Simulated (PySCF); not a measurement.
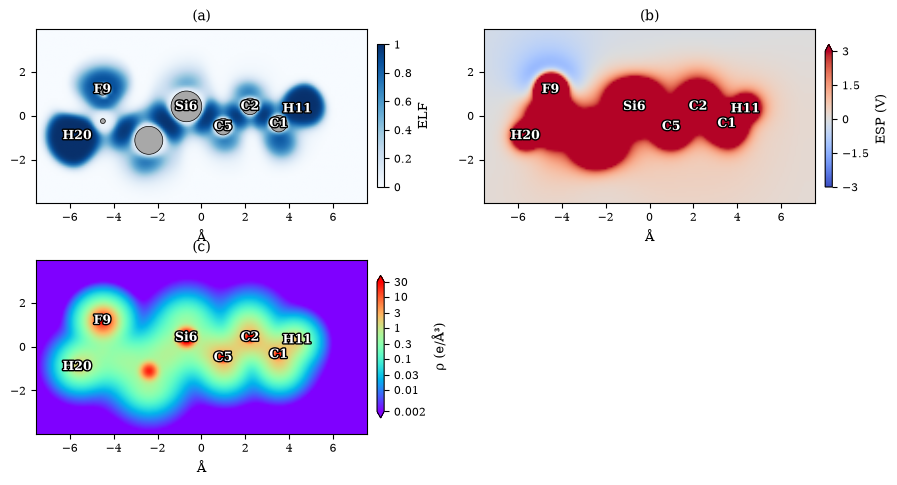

*C₄H₁₂FNSi₃. (a) electron localisation function; (b) electrostatic potential; (c) electron density on the plane of atoms C2, C5 and Si6. Grey discs cover the atomic cores in the ELF map.*

Geometry: GFN2-xTB.

Method: PBE0/pcSseg-1, SCF density, gas phase, non-relativistic in PySCF 2.14.0.

```xyz
21

C    -3.6046   -0.1708   -0.2175
C    -2.3063    0.5876    0.0854
C    -2.2767    0.9171    1.4905
N    -2.2626    1.1475    2.6104
C    -1.0644   -0.2373   -0.2737
Si    0.5859    0.7186   -0.1108
Si    2.3507   -0.7594   -0.4402
Si    4.4484    0.0502    0.0643
F     4.3747    1.6430   -0.2178
H    -3.6704   -0.3811   -1.2832
H    -4.4723    0.4165    0.0770
H    -3.6262   -1.1137    0.3263
H    -2.2987    1.5294   -0.4776
H    -1.0418   -1.1268    0.3597
H    -1.1800   -0.5931   -1.2998
H     0.5187    1.8006   -1.1065
H     0.6011    1.3641    1.2063
H     2.1421   -1.9936    0.3402
H     2.3398   -1.2536   -1.8307
H     5.5745   -0.3657   -0.7664
H     4.8591   -0.0079    1.4637
```

Question: Describe what can be read from this map.

Answer:
- The plane passes through C, Si, F and H nuclei.
- C–Si (1.91 Å): ρ at the midpoint is about 0.89 e/Å³; the ELF peaks at about 0.95 between the atoms (a covalent bond).
- C–H (1.09 Å): the density is about 2 e/Å³ at the midpoint; the ELF climbs to about 1 towards the hydrogen, as it does in any bond to H (an ordinary covalent bond to hydrogen).
- C–C (1.53 Å): ρ at the midpoint is about 1.6 e/Å³; the ELF peaks at about 0.95 between the atoms: a shared electron pair.
- The ELF also peaks beside F9, away from the bonds: lone-pair regions.
- Outside the dense part of the molecule the potential is most negative (−1.3 V) near F9.

Time and hardware: the PBE0/pcSseg-1 NMR shielding run behind this (21 atoms in its input) needed 2 min of wall time on one thread of Arm Neoverse N1, with a peak memory of 1 GiB. The host was shared, so the time is rough.
